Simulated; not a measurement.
Geometry relaxation, with input and output: Al₁₈W (part 3 of 3)

Continued. System: Al₁₈W (slab, 19 atoms in the cell). Method: DFT PBE-D3(BJ), scalar-relativistic, plane waves, PAW, PAW set soft_1, no spin polarisation; cutoff 420 eV, 4×3×1 k-mesh, Gaussian smearing of 0.1 eV. The input holds or restrains some coordinates. It belongs to a series of runs on one base structure; here: end point B relaxed.

Geometry of the input (Å; fractional positions):
```
5.7276  0.0000  0.0000
4.2957  7.4403  0.0000
0.0000  0.0000  17.6765
Al 0.1667  0.1111  0.0566
Al 0.6667  0.1111  0.0566
Al 0.1667  0.4444  0.0566
Al 0.6667  0.4444  0.0566
Al 0.1667  0.7778  0.0566
Al 0.6667  0.7778  0.0566
Al -0.1667  0.2222  0.1889
Al 0.3333  0.2222  0.1889
Al -0.1667  0.5556  0.1889
Al 0.3333  0.5556  0.1889
Al -0.1667  0.8889  0.1889
Al 0.3333  0.8889  0.1889
Al 0.0000  0.0000  0.3211
Al 0.5000  0.0000  0.3211
Al -0.0000  0.3333  0.3211
Al 0.5000  0.3333  0.3211
Al -0.0000  0.6667  0.3211
Al 0.5000  0.6667  0.3211
W  0.1667  1.1111  0.4563
```

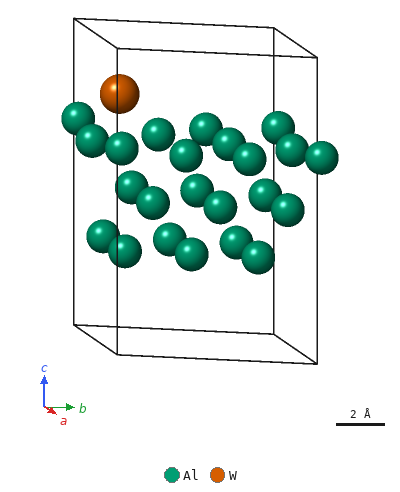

Figure 1. The geometry at step 13 of the log (spheres-only view of the cell of the calculation, with the vacuum cut short, seen slightly off an axis).

Trajectory as extended XYZ, continued
```
19
Lattice="5.7276 0.0000 0.0000 4.2957 7.4403 0.0000 0.0000 0.0000 17.6765" Properties=species:S:1:pos:R:3:forces:R:3 step=8 energy=-20056.63957
Al    1.4319    0.8267    1.0000    0.0838   0.0129  -0.0239
Al    4.2957    0.8267    1.0000   -0.0579  -0.0123  -0.0897
Al    2.8638    3.3068    1.0000    0.0201  -0.0169   0.0561
Al    5.7276    3.3068    1.0000   -0.0029   0.0468  -0.0580
Al    4.2957    5.7869    1.0000    0.0657  -0.0800   0.0546
Al    7.1595    5.7869    1.0000   -0.0755   0.0432  -0.0902
Al   -0.0267    1.6596    3.2721    0.0065  -0.0163  -0.0333
Al    2.8695    1.6537    3.3553    0.0057  -0.0002   0.0120
Al    1.4341    4.1519    3.3052    0.0124   0.0054  -0.0152
Al    4.2934    4.0822    3.4206   -0.0028   0.0007  -0.0235
Al    2.8744    6.6021    3.2892    0.0232   0.0093   0.0161
Al    5.7145    6.5969    3.2769    0.0029  -0.0158   0.0048
Al   -0.0489    0.0400    5.5477    0.0127   0.0621   0.0117
Al    2.8657   -0.1252    5.5148   -0.0502  -0.0380   0.0850
Al    1.2086    2.7142    5.5364   -0.1307  -0.1103   0.0040
Al    3.9689    2.2029    6.3841   -0.3397  -0.0537   0.1026
Al    2.8629    4.9338    5.6357   -0.0032  -0.0071   0.0081
Al    5.6204    5.0636    5.7732   -0.0126  -0.0014  -0.0596
W     5.8092    8.4553    7.2734    0.4413   0.1705   0.0430
19
Lattice="5.7276 0.0000 0.0000 4.2957 7.4403 0.0000 0.0000 0.0000 17.6765" Properties=species:S:1:pos:R:3:forces:R:3 step=9 energy=-20056.71526
Al    1.4319    0.8267    1.0000    0.1166  -0.0047  -0.0304
Al    4.2957    0.8267    1.0000   -0.0854  -0.0316  -0.0758
Al    2.8638    3.3068    1.0000    0.0246  -0.0152   0.0505
Al    5.7276    3.3068    1.0000    0.0072   0.0665  -0.0795
Al    4.2957    5.7869    1.0000    0.0719  -0.0870   0.0791
Al    7.1595    5.7869    1.0000   -0.0795   0.0663  -0.0673
Al   -0.0235    1.6509    3.2542    0.0139  -0.0070   0.0132
Al    2.8728    1.6463    3.3819   -0.0092   0.0115   0.0028
Al    1.4415    4.1497    3.3025    0.0117   0.0041  -0.0087
Al    4.2940    4.0713    3.4181   -0.0078   0.0192  -0.0309
Al    2.8895    6.6088    3.3051    0.0060   0.0007   0.0094
Al    5.7207    6.5970    3.2830    0.0054  -0.0289   0.0003
Al   -0.0257    0.0933    5.5764    0.0049   0.0476   0.0282
Al    2.8684   -0.1587    5.5347   -0.0289   0.0097   0.1296
Al    1.1311    2.7278    5.5369   -0.0929  -0.1297   0.0441
Al    3.8325    2.1662    6.5237    0.0512   0.1364  -0.1555
Al    2.8598    4.9242    5.6367   -0.0168  -0.0198   0.0205
Al    5.5954    5.0727    5.7473   -0.0203   0.0116  -0.0632
W     5.8822    8.5200    7.2930    0.0258  -0.0506   0.1340
19
Lattice="5.7276 0.0000 0.0000 4.2957 7.4403 0.0000 0.0000 0.0000 17.6765" Properties=species:S:1:pos:R:3:forces:R:3 step=10 energy=-20056.76898
Al    1.4319    0.8267    1.0000    0.1069  -0.0089   0.0235
Al    4.2957    0.8267    1.0000   -0.0741  -0.0342  -0.0124
Al    2.8638    3.3068    1.0000    0.0008  -0.0105   0.0611
Al    5.7276    3.3068    1.0000    0.0128   0.0557  -0.0548
Al    4.2957    5.7869    1.0000    0.0533  -0.0806   0.0782
Al    7.1595    5.7869    1.0000   -0.0663   0.0509  -0.0269
Al   -0.0276    1.6420    3.2668    0.0138   0.0031   0.0294
Al    2.8604    1.6447    3.4091   -0.0049   0.0021   0.0003
Al    1.4327    4.1384    3.3104   -0.0209  -0.0161  -0.0014
Al    4.2753    4.0792    3.3865   -0.0260  -0.0041   0.0003
Al    2.8925    6.6116    3.3321   -0.0237   0.0067   0.0162
Al    5.7256    6.5913    3.3023    0.0258   0.0301  -0.0120
Al   -0.0194    0.1183    5.6440    0.0043  -0.0267   0.0238
Al    2.8780   -0.1739    5.5996   -0.0330  -0.0227   0.0314
Al    1.0702    2.6980    5.5722   -0.1624  -0.0136   0.0032
Al    3.7646    2.2653    6.3719    0.0245   0.0233  -0.0742
Al    2.8304    4.9019    5.6407   -0.0215   0.0617  -0.0124
Al    5.5641    5.0686    5.6914    0.0278  -0.0546  -0.0070
W     5.9253    8.5344    7.3485    0.1630   0.0384  -0.0658
19
Lattice="5.7276 0.0000 0.0000 4.2957 7.4403 0.0000 0.0000 0.0000 17.6765" Properties=species:S:1:pos:R:3:forces:R:3 step=11 energy=-20056.81244
Al    1.4319    0.8267    1.0000    0.0892  -0.0084   0.0159
Al    4.2957    0.8267    1.0000   -0.0591  -0.0217  -0.0146
Al    2.8638    3.3068    1.0000    0.0294   0.0064   0.0491
Al    5.7276    3.3068    1.0000   -0.0267   0.0455  -0.0349
Al    4.2957    5.7869    1.0000    0.0347  -0.0920   0.0893
Al    7.1595    5.7869    1.0000   -0.0547   0.0407  -0.0320
Al   -0.0387    1.6332    3.2740    0.0125  -0.0044   0.0166
Al    2.8448    1.6385    3.3920   -0.0351   0.0079  -0.0079
Al    1.4236    4.1398    3.2989   -0.0388  -0.0144  -0.0086
Al    4.2592    4.0672    3.3951   -0.0307   0.0092  -0.0382
Al    2.9012    6.6129    3.3374   -0.0113  -0.0029  -0.0001
Al    5.7245    6.5916    3.3038    0.0066   0.0111   0.0044
Al    0.0247    0.1275    5.6943    0.0174  -0.0471   0.0301
Al    2.8986   -0.1759    5.5916   -0.0589  -0.0131   0.0466
Al    1.0276    2.7125    5.5505   -0.1082  -0.0578   0.0520
Al    3.7833    2.3295    6.1834    0.0341   0.0087  -0.0174
Al    2.8102    4.9289    5.6380   -0.0241   0.0470  -0.0078
Al    5.5470    5.0593    5.6744    0.0186   0.0206  -0.0182
W     6.0268    8.6066    7.3257    0.2044   0.0645  -0.1241
19
Lattice="5.7276 0.0000 0.0000 4.2957 7.4403 0.0000 0.0000 0.0000 17.6765" Properties=species:S:1:pos:R:3:forces:R:3 step=12 energy=-20056.86702
Al    1.4319    0.8267    1.0000    0.0583  -0.0124   0.0063
Al    4.2957    0.8267    1.0000   -0.0407   0.0022  -0.0089
Al    2.8638    3.3068    1.0000    0.0270   0.0143   0.0098
Al    5.7276    3.3068    1.0000   -0.0770   0.0179  -0.0204
Al    4.2957    5.7869    1.0000    0.0201  -0.0905   0.0848
Al    7.1595    5.7869    1.0000   -0.0569   0.0244  -0.0029
Al   -0.0603    1.6185    3.2935   -0.0362   0.0152   0.0340
Al    2.8036    1.6377    3.3778   -0.0184   0.0035   0.0007
Al    1.3855    4.1306    3.2923   -0.0432  -0.0087  -0.0043
Al    4.2194    4.0648    3.3693   -0.0146   0.0194  -0.0029
Al    2.9035    6.6121    3.3411   -0.0285  -0.0153  -0.0323
Al    5.7158    6.5923    3.3092    0.0007  -0.0030  -0.0184
Al    0.0908    0.1198    5.7839    0.0634   0.0224   0.0588
Al    2.9279   -0.1870    5.5859   -0.0119   0.0420  -0.0194
Al    0.9645    2.7094    5.5558    0.0868  -0.0566   0.0931
Al    3.8407    2.4004    6.0090    0.0149  -0.0256  -0.0363
Al    2.7843    4.9475    5.6289    0.0043  -0.0470   0.0035
Al    5.5306    5.0583    5.6281   -0.0044  -0.0269  -0.0147
W     6.2021    8.6898    7.2999    0.0561   0.1247  -0.1338
19
Lattice="5.7276 0.0000 0.0000 4.2957 7.4403 0.0000 0.0000 0.0000 17.6765" Properties=species:S:1:pos:R:3:forces:R:3 step=13 energy=-20056.91267
Al    1.4319    0.8267    1.0000    0.0127  -0.0220  -0.0012
Al    4.2957    0.8267    1.0000   -0.0198   0.0307  -0.0132
Al    2.8638    3.3068    1.0000    0.0249   0.0225  -0.0144
Al    5.7276    3.3068    1.0000   -0.1254  -0.0103  -0.0033
Al    4.2957    5.7869    1.0000    0.0272  -0.0953   0.0578
Al    7.1595    5.7869    1.0000   -0.0768   0.0138  -0.0140
Al   -0.1026    1.6213    3.3332   -0.0074  -0.0028   0.0314
Al    2.7650    1.6406    3.3605   -0.0326   0.0101  -0.0258
Al    1.3454    4.1278    3.2802    0.0022  -0.0064  -0.0048
Al    4.1859    4.0730    3.3575    0.0004   0.0340  -0.0748
Al    2.8902    6.6033    3.3237   -0.0231  -0.0260   0.0009
Al    5.7001    6.5931    3.3034   -0.0226   0.0203   0.0399
Al    0.1854    0.1366    5.8714    0.0280   0.0317   0.0516
Al    2.9652   -0.1782    5.5611    0.0249  -0.0205   0.0379
Al    1.0101    2.7205    5.5547    0.1061  -0.0576   0.0483
Al    3.9396    2.4308    5.8532    0.0158  -0.0324   0.0421
Al    2.7808    4.9408    5.6264    0.0016   0.0016   0.0115
Al    5.5303    5.0394    5.5946   -0.0178   0.0535  -0.0132
W     6.3745    8.7805    7.2755    0.0811   0.0549  -0.1579
19
Lattice="5.7276 0.0000 0.0000 4.2957 7.4403 0.0000 0.0000 0.0000 17.6765" Properties=species:S:1:pos:R:3:forces:R:3 step=14 energy=-20056.94440
Al    1.4319    0.8267    1.0000   -0.0266  -0.0676  -0.0040
Al    4.2957    0.8267    1.0000    0.0072   0.0422   0.0245
Al    2.8638    3.3068    1.0000    0.0079   0.0181  -0.0924
Al    5.7276    3.3068    1.0000   -0.1353  -0.0396  -0.0012
Al    4.2957    5.7869    1.0000    0.0707  -0.0465   0.0291
Al    7.1595    5.7869    1.0000   -0.1199   0.0362   0.0013
Al   -0.1308    1.6246    3.3820   -0.0078   0.0060  -0.0467
Al    2.7370    1.6536    3.3445    0.0343   0.0007   0.0615
Al    1.3344    4.1333    3.2676    0.0050   0.0176   0.0065
Al    4.1795    4.1029    3.3032    0.0428  -0.0024   0.0643
Al    2.8732    6.5896    3.3172   -0.0300   0.0127  -0.0709
Al    5.6804    6.6193    3.3289    0.0149  -0.0169  -0.0513
Al    0.2729    0.1748    5.9679    0.0940   0.0407   0.0388
Al    3.0377   -0.1998    5.5653   -0.0421   0.1056   0.0572
Al    1.0991    2.7370    5.5480    0.0439   0.0018  -0.0074
Al    4.0704    2.4491    5.7544   -0.0417  -0.0217   0.0139
Al    2.8093    4.9266    5.6292    0.0314  -0.0760  -0.0061
Al    5.5418    5.0462    5.5608    0.0213  -0.0244   0.0111
W     6.5557    8.8524    7.2419    0.0293   0.0134  -0.0277
19
Lattice="5.7276 0.0000 0.0000 4.2957 7.4403 0.0000 0.0000 0.0000 17.6765" Properties=species:S:1:pos:R:3:forces:R:3 step=15 energy=-20056.96212
Al    1.4319    0.8267    1.0000    0.0131  -0.0717  -0.0101
Al    4.2957    0.8267    1.0000    0.0043   0.0476   0.0080
Al    2.8638    3.3068    1.0000    0.0634   0.0249  -0.0390
Al    5.7276    3.3068    1.0000   -0.1142  -0.0196   0.0204
Al    4.2957    5.7869    1.0000    0.1004  -0.0660   0.0473
Al    7.1595    5.7869    1.0000   -0.1270   0.0526  -0.0445
Al   -0.0851    1.6217    3.3715    0.0161  -0.0007   0.0258
Al    2.7836    1.6577    3.3721   -0.0010  -0.0135  -0.0121
Al    1.3763    4.1465    3.2573    0.0223  -0.0134   0.0103
Al    4.2333    4.1123    3.3198   -0.0141   0.0273  -0.0303
Al    2.8706    6.5919    3.2990    0.0101   0.0010   0.0389
Al    5.7032    6.6256    3.3370    0.0025   0.0195   0.0302
Al    0.4456    0.2216    6.0235   -0.0677  -0.0509  -0.0192
Al    3.1753   -0.1688    5.6309    0.0221  -0.0083   0.0103
Al    1.1803    2.7584    5.5256   -0.0010  -0.0078   0.0024
Al    4.1785    2.4696    5.7281    0.0571   0.0049  -0.0049
Al    2.8675    4.9046    5.6429    0.0071   0.0209  -0.0073
Al    5.6170    5.0682    5.5731   -0.0023   0.0106  -0.0115
W     6.6832    8.9488    7.2481    0.0084   0.0422  -0.0137
19
Lattice="5.7276 0.0000 0.0000 4.2957 7.4403 0.0000 0.0000 0.0000 17.6765" Properties=species:S:1:pos:R:3:forces:R:3 step=16 energy=-20056.96500
Al    1.4319    0.8267    1.0000    0.0148  -0.0827  -0.0144
Al    4.2957    0.8267    1.0000    0.0191   0.0309   0.0251
Al    2.8638    3.3068    1.0000    0.0723   0.0266  -0.0614
Al    5.7276    3.3068    1.0000   -0.1039  -0.0124   0.0196
Al    4.2957    5.7869    1.0000    0.1029  -0.0387   0.0666
Al    7.1595    5.7869    1.0000   -0.1106   0.0774  -0.0146
Al   -0.0673    1.6281    3.3625   -0.0044   0.0084  -0.0145
Al    2.8040    1.6585    3.3676    0.0066   0.0000   0.0111
Al    1.3984    4.1562    3.2521   -0.0102   0.0081   0.0008
Al    4.2413    4.1321    3.3079    0.0098  -0.0098   0.0197
Al    2.8903    6.6018    3.3277   -0.0085  -0.0019  -0.0219
Al    5.7234    6.6418    3.3488    0.0028  -0.0101  -0.0157
Al    0.4607    0.2165    6.0417    0.0079   0.0202  -0.0002
Al    3.1972   -0.1705    5.6672    0.0158   0.0046  -0.0043
Al    1.1958    2.7529    5.4932   -0.0078   0.0190  -0.0120
Al    4.2207    2.4728    5.7044   -0.0043  -0.0130   0.0096
Al    2.8811    4.8925    5.6725   -0.0044  -0.0225  -0.0237
Al    5.6328    5.0713    5.5600    0.0052  -0.0130   0.0121
W     6.7109    9.0000    7.2343   -0.0031   0.0086   0.0175
19
Lattice="5.7276 0.0000 0.0000 4.2957 7.4403 0.0000 0.0000 0.0000 17.6765" Properties=species:S:1:pos:R:3:forces:R:3 step=17 energy=-20056.96501
Al    1.4319    0.8267    1.0000    0.0148  -0.0827  -0.0144
Al    4.2957    0.8267    1.0000    0.0191   0.0309   0.0251
Al    2.8638    3.3068    1.0000    0.0723   0.0266  -0.0614
Al    5.7276    3.3068    1.0000   -0.1039  -0.0124   0.0197
Al    4.2957    5.7869    1.0000    0.1029  -0.0387   0.0667
Al    7.1595    5.7869    1.0000   -0.1106   0.0774  -0.0146
Al   -0.0673    1.6281    3.3625   -0.0044   0.0084  -0.0144
Al    2.8040    1.6585    3.3676    0.0066   0.0000   0.0111
Al    1.3984    4.1562    3.2521   -0.0102   0.0081   0.0008
Al    4.2413    4.1321    3.3079    0.0098  -0.0098   0.0196
Al    2.8903    6.6018    3.3277   -0.0085  -0.0020  -0.0219
Al    5.7234    6.6418    3.3488    0.0028  -0.0101  -0.0157
Al    0.4607    0.2165    6.0417    0.0079   0.0202  -0.0003
Al    3.1972   -0.1705    5.6672    0.0158   0.0047  -0.0043
Al    1.1958    2.7529    5.4932   -0.0076   0.0189  -0.0119
Al    4.2207    2.4728    5.7044   -0.0046  -0.0131   0.0098
Al    2.8811    4.8925    5.6725   -0.0045  -0.0225  -0.0237
Al    5.6328    5.0713    5.5600    0.0052  -0.0129   0.0121
W     6.7109    9.0000    7.2343   -0.0029   0.0089   0.0176
19
Lattice="5.7276 0.0000 0.0000 4.2957 7.4403 0.0000 0.0000 0.0000 17.6765" Properties=species:S:1:pos:R:3:forces:R:3 step=18 energy=-20056.96587
Al    1.4319    0.8267    1.0000    0.0202  -0.0845  -0.0132
Al    4.2957    0.8267    1.0000    0.0182   0.0323   0.0189
Al    2.8638    3.3068    1.0000    0.0820   0.0280  -0.0545
Al    5.7276    3.3068    1.0000   -0.1029  -0.0082   0.0122
Al    4.2957    5.7869    1.0000    0.1059  -0.0426   0.0663
Al    7.1595    5.7869    1.0000   -0.1118   0.0794  -0.0296
Al   -0.0609    1.6298    3.3590   -0.0037  -0.0024  -0.0035
Al    2.8114    1.6579    3.3732   -0.0003   0.0010   0.0074
Al    1.4021    4.1590    3.2483   -0.0033   0.0001  -0.0030
Al    4.2504    4.1312    3.3100    0.0013  -0.0040  -0.0017
Al    2.8888    6.6018    3.3205    0.0003   0.0042  -0.0035
Al    5.7260    6.6414    3.3493   -0.0033  -0.0022  -0.0076
Al    0.4793    0.2266    6.0346    0.0165  -0.0048  -0.0060
Al    3.2240   -0.1649    5.6765   -0.0045  -0.0059   0.0056
Al    1.2034    2.7612    5.4871   -0.0052  -0.0024  -0.0035
Al    4.2372    2.4718    5.7087   -0.0079   0.0087   0.0014
Al    2.8877    4.8866    5.6541   -0.0062   0.0036   0.0167
Al    5.6419    5.0762    5.5660   -0.0012   0.0013  -0.0021
W     6.7185    9.0125    7.2318    0.0059  -0.0018  -0.0005
```

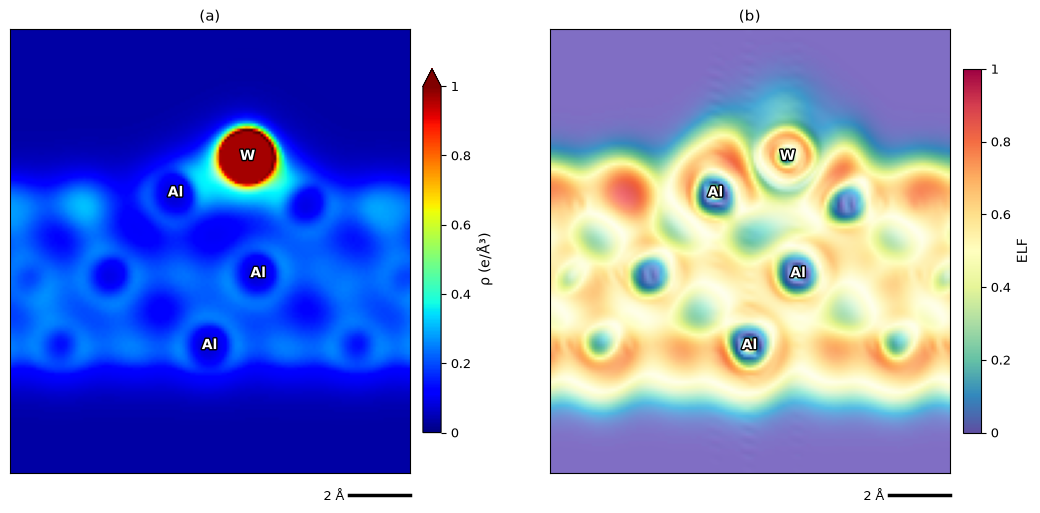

Figure 2. (a) valence charge density (pseudo); (b) ELF on the (11̄0) plane of the calculation cell, a cut from vacuum to vacuum. The section cuts through Al and W sites. Al–W (2.65 Å): ρ at the midpoint is about 0.4 e/Å³; the ELF is about 0.50 at the midpoint (no shared electron pair). The density dies away to nearly zero in the vacuum. The strong features right at W lie inside the PAW spheres (semicore, d or f shells) and say nothing about bonding. In a PAW calculation such maps are meaningful between the atoms, not at the nuclei.

A run of the PBE-D3(BJ) relaxation behind this (19 atoms in its input) took 3.5 min (wall time) on 2 threads of Arm Neoverse V1, with a peak memory of 0.97 GiB. The command was `dft run input.yaml --threads 2 --pin off --max-ram 5120MiB --backend cpu --events-out ev --progress --plain --runs-dir out`. The host was shared, and the program was a development build.
